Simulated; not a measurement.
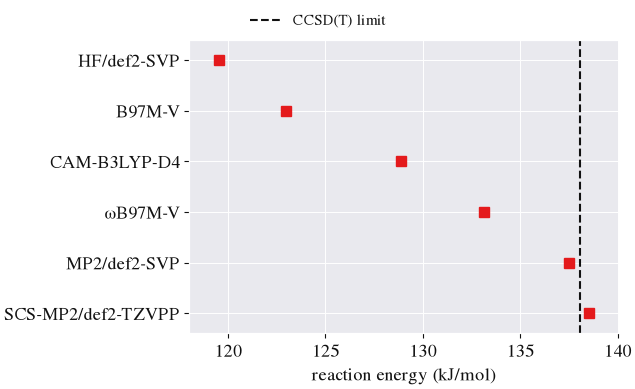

Electronic reaction energy of AlSiH₂SBr ([Br][Al]1[SiH2][S]1) + H₂ ([H][H]) → AlSiH₃S ([AlH]1[SiH2][S]1) + HBr (Br) (SMILES in brackets) at several levels (functionals in def2-TZVPP unless a basis is named), isolated molecules at PBE0-D4 triple-zeta geometries, minima by their frequencies, no zero-point or thermal terms. The line is frozen-core CCSD(T) at the basis limit (MP2 extrapolated from triple and quadruple zeta, plus CCSD(T) less MP2 in a smaller set). The distance of HF/def2-SVP, MP2/def2-SVP and SCS-MP2/def2-TZVPP to the limit includes basis error.

Which level comes closest to the line (CCSD(T) limit), and which misses most?

Answer. Closest SCS-MP2/def2-TZVPP (138.6 kJ/mol), against 138.1 kJ/mol; farthest HF/def2-SVP (119.5 kJ/mol).

Give the values.

Answer.
```
             level  kJ/mol  less CCSD(T) limit
       HF/def2-SVP   119.5               −18.6
            B97M-V   123.0               −15.1
      CAM-B3LYP-D4   128.9                −9.2
           ωB97M-V   133.1                −5.0
      MP2/def2-SVP   137.5                −0.6
SCS-MP2/def2-TZVPP   138.6                 0.5
     CCSD(T) limit   138.1                 0.0
```

Caveats: no scalar relativity up to krypton; outer-core shells are correlated without core-valence functions, which makes the correlated values less sure.
